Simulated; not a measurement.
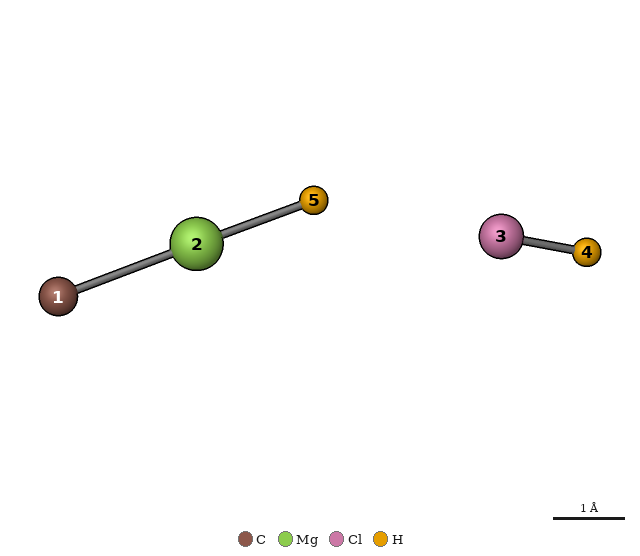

Numbered structure. State: charge −1, singlet. Computed geometry: PBE0-D4/def2-TZVPD optimisation. No frequency run is at hand to confirm it as a minimum.

Estimate the angles C1–Mg2–H5.

| angle | degrees |
| --- | --- |
| C1–Mg2–H5 | 179.5 |

Timing: the PBE0-D4/def2-TZVPD run behind this (5 atoms in its input) took 4.3 min (wall time) on 2 threads of Arm Neoverse V2. The host was shared, so the time is rough. The program was a development build.
